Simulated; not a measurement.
## Single-point calculation, with input and output: GdBi (part 1 of 2)

System: GdBi (Pm-3m, 2 atoms in the cell).
Method: DFT, r2SCAN, plane waves, PAW, spin-polarised.

Figures and captions count atoms from 1; the log counts them from 0 in places.

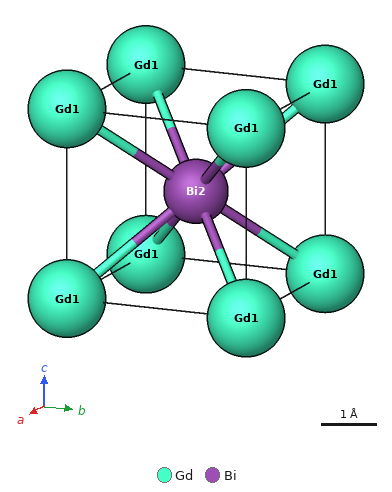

**Figure 1.** The structure (ball-and-stick view of the cell of the calculation, seen slightly off an axis; atoms are numbered from 1 in the order of the input). Near neighbours in the crystal (not all of them lie inside the picture): Gd has 8 Bi at 3.13 Å; Bi has 8 Gd at 3.13 Å.

The input
```yaml
crystal:
  lattice:
    - [3.6165338312, 0.0, 0.0]
    - [0.0, 3.6165338312, 0.0]
    - [0.0, 0.0, 3.6165338312]
  atoms:
    - { symbol: Gd, position: [0.0, 0.0, 0.0], spin: 7.0 }
    - { symbol: Bi, position: [0.5, 0.5, 0.5] }
magnetization:
  spin_polarized: true
kpoints:
  mp_grid: { grid: [11, 11, 11] }
scf:
  occupations: { method: tetrahedron_uncorrected }
hamiltonian:
  xc: r2scan
  pseudopotentials: { kind: paw }
output:
  forces: true
  stress: true
  eigenvalues: true
  populations: true
  write_density: true
  write_potential: true
  elf: true
  volumetric_format: npy
```

Run on 1 thread of Intel Xeon (Granite Rapids), 192 GiB of memory available, shared host.

Launched with:
```bash
dft run input.yaml --threads 1 --pin off --max-ram 3072MiB --backend cpu --events-out ev --progress --plain --runs-dir out
```

What the program printed
```
Gd: projections on atomic orbitals take those of the free atom [Kr 4d10] 4f7 5s2 5p6 5d1 6s2, of charge +0.00 (hamiltonian.pseudopotentials.projection_atoms); the dataset's partial waves leave at most 2.5e-4 of an orbital's norm unspanned inside its sphere
Engine: dft, x86_64-unknown-linux-gnu
Pseudopotentials: kind: paw
Pseudopotential: Gd, paw, valence charge 18, recommended cutoff 500 eV (meta_gga), Gd.paw
Pseudopotential: Bi, paw, valence charge 15, recommended cutoff 500 eV (meta_gga), Bi.paw
Functional definition: r2SCAN
  parameter k0 = 0.174
  parameter k1 = 0.065
  parameter a1 = 4.9479
  exchange = r2scan_x(k0 = k0, k1 = k1, a1 = a1)
  correlation = r2scan_c
Crystal: 2 atoms, lattice volume = 47.302 Å³
Basis set: ecut = 500 eV, 1213 PW (Γ), exchange–correlation on 108×108×108 points (64 copies of the dense FFT grid, shifted against one another)
Bands: 24, of which v1, the nominal top of the filled ones, is band 17 counted from 1 (16 counted from 0)
Symmetry: 48 space group operations
Space group: Pm-3m (ITA 221), of the structure as read, at distance tolerance 3.6e-5 Å
Magnetic group: BNS 221.92 (UNI 1594), of the structure as read, at distance tolerance 3.6e-5 Å
k-points: 56 of 1331
Non-local potential: Gd, projectors of the file, l = 0: 3, l = 1: 2, l = 2: 2, l = 3: 3
Non-local potential: Bi, projectors of the file, l = 0: 2, l = 1: 2, l = 2: 2, l = 3: 2
PAW form: soft (Blöchl's): semilocal exchange-correlation on the pseudo side does not see the compensation charge
PAW frozen core: Gd, regenerated for the run's functional (the file was generated under x = pbe(κ = 0.804, μ = 0.2195149727645171), c = pbe(β = 0.06672455060314922))
PAW frozen core: Bi, regenerated for the run's functional (the file was generated under x = pbe(κ = 0.804, μ = 0.2195149727645171), c = pbe(β = 0.06672455060314922))
PAW one-centre angular grid: Gd, 2702 points (default); XC on 224 Gauss nodes
PAW one-centre angular grid: Bi, 590 points (default); XC on 160 Gauss nodes
Initial density: superposition of atomic densities (chi_scale 0.1, normalization cell, long waves kept (reshape's long-wave potential 0.00 eV rms))
Starting moments: Σ|m| = 7 μB on 1 of 2 sites
Initial wavefunctions: pseudopotential atomic-orbital guess
Functional: x = r2scan, c = r2scan; τ floored in thin density (d = 2e-4 eV/Å³)
SCF iter   1: F=—  HF=-21754.028216 eV  |F-HF|=—  |Δ(HF+E_count)|=         —  Δρ=2.07e-1 (↑2.07e-1 ↓1.52e-1)  dr2=6.74e0  dr2_τ=3.87e-1  dr2_m=1.35e1  M=7.195 μB ∫|m|=7.200 μB  β_m=1.00  ethr=3.10e-3  ⟨swp⟩=5.4  Hψ=10483  notcnv=0
preconditioner: auto → Kerker (q_TF=auto, 2.569 Å⁻¹)  [metal: no gap  n_scr=18 (ndim 8)  ℏωp=30.1 eV  f_vac=0.000]
spin=Collinear: Kerker preconditioning applied to the charge; magnetization (m = ρ↑ − ρ↓) channel mixes plain (no charge-response kernel on spin).
SCF iter   2: F=—  HF=-21751.239408 eV  |F-HF|=—  |Δ(HF+E_count)|=    2.79e0  Δρ=1.05e-1 (↑4.86e-2 ↓1.05e-1)  dr2=1.41e0  dr2_τ=4.49e-2  dr2_m=2.43e0  M=7.661 μB ∫|m|=7.749 μB  β_m=1.00  ethr=3.10e-3  ⟨swp⟩=3.1  Hψ=7382  notcnv=0  defer=112  κ⁻¹=1.0e0(r=1)
SCF iter   3: F=—  HF=-21750.998522 eV  |F-HF|=—  |Δ(HF+E_count)|=   2.41e-1  Δρ=2.26e-2 (↑1.39e-2 ↓2.26e-2)  dr2=4.96e-1  dr2_τ=7.56e-3  dr2_m=1.80e-2  M=7.510 μB ∫|m|=7.663 μB  β_m=1.00  ethr=3.10e-3  ⟨swp⟩=2.1  Hψ=5851  notcnv=0  defer=117  κ⁻¹=1.1e-2(r=2)
SCF iter   4: F=—  HF=-21754.189612 eV  |F-HF|=—  |Δ(HF+E_count)|=    3.19e0  Δρ=6.03e-3 (↑4.57e-3 ↓6.03e-3)  dr2=5.99e-2  dr2_τ=3.67e-3  dr2_m=1.32e-3  M=7.360 μB ∫|m|=7.554 μB  β_m=0.30  ethr=1.50e-3  ⟨swp⟩=2.0  Hψ=5596  notcnv=0  defer=117  κ⁻¹=2.1e-4(r=3)
SCF iter   5: F=—  HF=-21756.101857 eV  |F-HF|=—  |Δ(HF+E_count)|=    1.91e0  Δρ=7.38e-3 (↑2.14e-3 ↓7.38e-3)  dr2=2.03e-2  dr2_τ=2.05e-3  dr2_m=6.81e-3  M=7.424 μB ∫|m|=7.634 μB  β_m=1.00  ethr=1.82e-4  ⟨swp⟩=3.2  Hψ=6176  notcnv=0  defer=117  κ⁻¹=3.9e-5(r=4)
SCF iter   6: F=—  HF=-21757.018174 eV  |F-HF|=—  |Δ(HF+E_count)|=   9.16e-1  Δρ=4.86e-3 (↑4.86e-3 ↓3.47e-3)  dr2=3.57e-2  dr2_τ=7.30e-4  dr2_m=7.18e-4  M=7.428 μB ∫|m|=7.652 μB  β_m=1.00  ethr=6.16e-5  ⟨swp⟩=3.3  Hψ=6085  notcnv=0  defer=117  κ⁻¹=7.0e-6(r=5)
SCF iter   7: F=—  HF=-21757.564777 eV  |F-HF|=—  |Δ(HF+E_count)|=   5.47e-1  Δρ=3.33e-3 (↑3.33e-3 ↓1.98e-3)  dr2=1.55e-2  dr2_τ=6.36e-4  dr2_m=4.64e-4  M=7.430 μB ∫|m|=7.657 μB  β_m=1.20  ethr=6.16e-5  ⟨swp⟩=2.1  Hψ=5393  notcnv=0  defer=115
Mixer restart at iter 7: flushing history
spin-set hold released at iteration 7 (site moments contracting): the magnetisation degrees of freedom join the quasi-Newton model from the next iteration; the mixer history was flushed
SCF iter   8: F=—  HF=-21757.850024 eV  |F-HF|=—  |Δ(HF+E_count)|=   2.85e-1  Δρ=1.01e-3 (↑1.01e-3 ↓9.11e-4)  dr2=2.08e-3  dr2_τ=3.51e-4  dr2_m=1.15e-4  M=7.432 μB ∫|m|=7.661 μB  β_m=1.20  ethr=4.70e-5  ⟨swp⟩=2.5  Hψ=5598  notcnv=0  defer=115  κ⁻¹=1.0e0(r=1)
SCF iter   9: F=—  HF=-21758.044065 eV  |F-HF|=—  |Δ(HF+E_count)|=   1.94e-1  Δρ=8.43e-4 (↑4.97e-4 ↓8.43e-4)  dr2=5.97e-4  dr2_τ=1.00e-4  dr2_m=8.29e-5  M=7.438 μB ∫|m|=7.666 μB  β_m=1.20  ethr=6.31e-6  ⟨swp⟩=2.7  Hψ=5541  notcnv=0  defer=115  κ⁻¹=1.7e-2(r=2)
SCF iter  10: F=—  HF=-21758.137007 eV  |F-HF|=—  |Δ(HF+E_count)|=   9.29e-2  Δρ=3.97e-4 (↑3.16e-4 ↓3.97e-4)  dr2=2.30e-4  dr2_τ=1.52e-5  dr2_m=1.08e-5  M=7.448 μB ∫|m|=7.674 μB  β_m=1.20  ethr=1.81e-6  ⟨swp⟩=3.1  Hψ=7362  notcnv=0  defer=113  κ⁻¹=9.5e-3(r=3)
SCF iter  11: F=—  HF=-21758.138964 eV  |F-HF|=—  |Δ(HF+E_count)|=   1.96e-3  Δρ=2.23e-4 (↑1.61e-4 ↓2.23e-4)  dr2=4.79e-5  dr2_τ=9.56e-6  dr2_m=2.72e-6  M=7.458 μB ∫|m|=7.682 μB  β_m=1.20  ethr=6.98e-7  ⟨swp⟩=3.1  Hψ=7382  notcnv=0  defer=113  κ⁻¹=4.2e-4(r=4)
SCF iter  12: F=—  HF=-21758.145067 eV  |F-HF|=—  |Δ(HF+E_count)|=   6.10e-3  Δρ=1.03e-4 (↑9.17e-5 ↓1.03e-4)  dr2=1.14e-5  dr2_τ=4.09e-7  dr2_m=5.58e-7  M=7.457 μB ∫|m|=7.681 μB  β_m=1.20  ethr=1.45e-7  ⟨swp⟩=3.0  Hψ=7583  notcnv=0  defer=113  κ⁻¹=2.9e-4(r=5)
SCF iter  13: F=—  HF=-21758.145192 eV  |F-HF|=—  |Δ(HF+E_count)|=   1.25e-4  Δρ=5.28e-5 (↑5.28e-5 ↓4.67e-5)  dr2=3.37e-6  dr2_τ=4.61e-8  dr2_m=1.45e-8  M=7.457 μB ∫|m|=7.682 μB  β_m=1.20  ethr=3.45e-8  ⟨swp⟩=2.9  Hψ=5583  notcnv=0  defer=113  κ⁻¹=7.7e-5(r=6)
SCF iter  14: F=—  HF=-21758.145150 eV  |F-HF|=—  |Δ(HF+E_count)|=   4.14e-5  Δρ=3.06e-5 (↑3.06e-5 ↓2.76e-5)  dr2=1.46e-6  dr2_τ=3.91e-8  dr2_m=9.36e-9  M=7.457 μB ∫|m|=7.682 μB  β_m=1.20  ethr=1.02e-8  ⟨swp⟩=3.0  Hψ=5637  notcnv=0  defer=113  κ⁻¹=3.1e-5(r=7)
SCF iter  15: F=—  HF=-21758.145191 eV  |F-HF|=—  |Δ(HF+E_count)|=   4.04e-5  Δρ=1.72e-5 (↑1.72e-5 ↓1.70e-5)  dr2=3.59e-7  dr2_τ=5.41e-9  dr2_m=4.40e-9  M=7.457 μB ∫|m|=7.682 μB  β_m=1.20  ethr=4.43e-9  ⟨swp⟩=3.1  Hψ=5890  notcnv=0  defer=114  κ⁻¹=4.9e-6(r=8)
SCF iter  16: F=—  HF=-21758.145184 eV  |F-HF|=—  |Δ(HF+E_count)|=   6.91e-6  Δρ=9.64e-6 (↑9.64e-6 ↓9.58e-6)  dr2=9.66e-8  dr2_τ=4.02e-9  dr2_m=1.54e-9  M=7.457 μB ∫|m|=7.682 μB  β_m=1.20  ethr=3.03e-10  ⟨swp⟩=10.1  Hψ=20454  notcnv=0  κ⁻¹=2.6e-5(r=8)
SCF iter  17: F=—  HF=-21758.145189 eV  |F-HF|=—  |Δ(HF+E_count)|=   4.85e-6  Δρ=4.74e-6 (↑4.74e-6 ↓1.99e-6)  dr2=8.62e-9  dr2_τ=1.48e-9  dr2_m=1.36e-9  M=7.457 μB ∫|m|=7.682 μB  β_m=1.20  ethr=2.93e-10  ⟨swp⟩=9.1  Hψ=16575  notcnv=0  κ⁻¹=6.7e-6(r=8)
SCF iter  18: F=—  HF=-21758.145189 eV  |F-HF|=—  |Δ(HF+E_count)|=   8.57e-7  Δρ=3.50e-6 (↑3.50e-6 ↓1.46e-6)  dr2=4.20e-9  dr2_τ=1.04e-9  dr2_m=7.12e-10  M=7.457 μB ∫|m|=7.682 μB  β_m=1.20  ethr=2.61e-11  ⟨swp⟩=7.8  Hψ=14001  notcnv=0  κ⁻¹=1.1e-6(r=8)
SCF iter  19: F=—  HF=-21758.145191 eV  |F-HF|=—  |Δ(HF+E_count)|=   1.19e-6  Δρ=1.91e-6 (↑1.91e-6 ↓6.87e-7)  dr2=1.15e-9  dr2_τ=4.12e-10  dr2_m=3.83e-10  M=7.457 μB ∫|m|=7.682 μB  β_m=1.20  ethr=1.27e-11  ⟨swp⟩=8.1  Hψ=14884  notcnv=0  κ⁻¹=2.8e-6(r=8)
SCF iter  20: F=—  HF=-21758.145191 eV  |F-HF|=—  |Δ(HF+E_count)|=   6.81e-7  Δρ=7.18e-7 (↑6.57e-7 ↓7.18e-7)  dr2=2.31e-10  dr2_τ=8.36e-11  dr2_m=8.42e-11  M=7.457 μB ∫|m|=7.682 μB  β_m=1.20  ethr=3.48e-12  ⟨swp⟩=8.1  Hψ=14802  notcnv=0  κ⁻¹=6.9e-6(r=8)
SCF iter  21: F=-21758.145191 eV  HF=-21758.145191 eV  |F-HF|=5.02e-9  |Δ(HF+E_count)|=   5.80e-8  Δρ=3.47e-7 (↑3.47e-7 ↓3.01e-7)  dr2=5.95e-11  dr2_τ=3.78e-12  dr2_m=1.73e-12  M=7.457 μB ∫|m|=7.682 μB  ethr=1.00e-12  ⟨swp⟩=7.8  Hψ=14484  notcnv=0
SCF 1 converged in 21 iterations: F = -21758.145191 eV  dr2 = 5.95e-11
  greatest PAW one-centre occupation: 0.990 electrons in one spin orbital (limit 2), on the Gd atom at site 0 (counted from 0), in its partial waves of l = 0
```

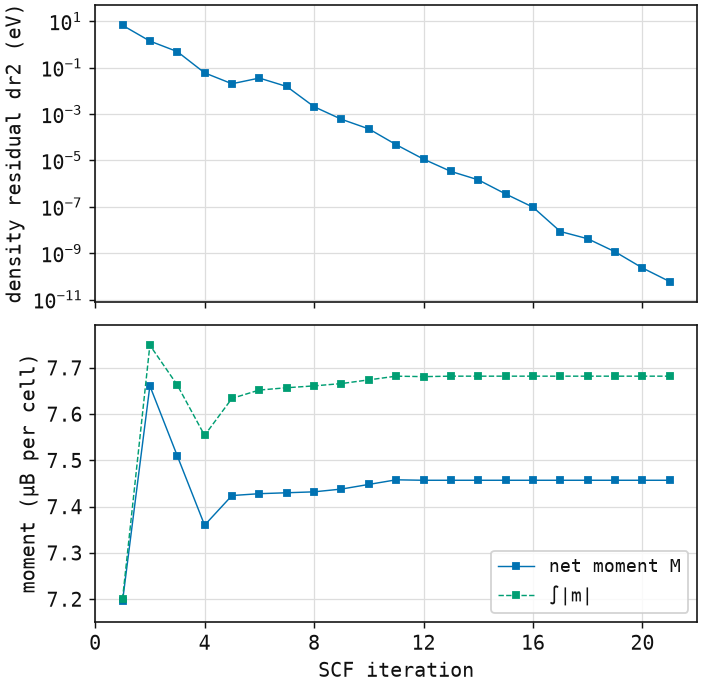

**Figure 2.** Convergence of the self-consistent field: density residual dr2 and magnetic moment against the SCF iteration. The residual falls almost steadily, with no more than small rises. The net moment goes from 7.2 to 7.5 μB per cell.

```
this state was not tested for a lower state beside it, because the mixer in use, unlike msr1, does not test its closes by its own steps (another_mixer; see scf.mixing.algorithm and scf.lower_state_search)
SCF converged after 21 iterations
Magnetization: 7.4570 μB (20.2285 up, 12.7715 down)
Absolute magnetization: 7.6843 μB (∫|ρ↑−ρ↓|, with the PAW one-centre terms)
Spin contamination: 0.0968 ħ² per cell (⟨S²⟩ above its minimum at these occupations)
Per-site moments (μB) at R_I (Å): [(7.270386313381615, 1.2919541957293386), (-0.09229086349094585, 1.2919541957293386)]
Free energy (F): -21758.145191 eV
Harris-Foulkes:  -21758.145191 eV  (|F-HF|=5.02e-9)
Internal energy: -21758.145075 eV  (E = F + TS)
E sigma→0 (E₀):  -21758.145191 eV
Entropy (-TS):   -0.000116 eV (-0.058 meV/atom)
Fermi energy:    17.042678 eV
```

Timing: the run behind this (2 atoms in its input) took 23 s of wall time on one thread of Intel Xeon 6975P-C (Granite Rapids). The machine was shared, and the program was a development build.
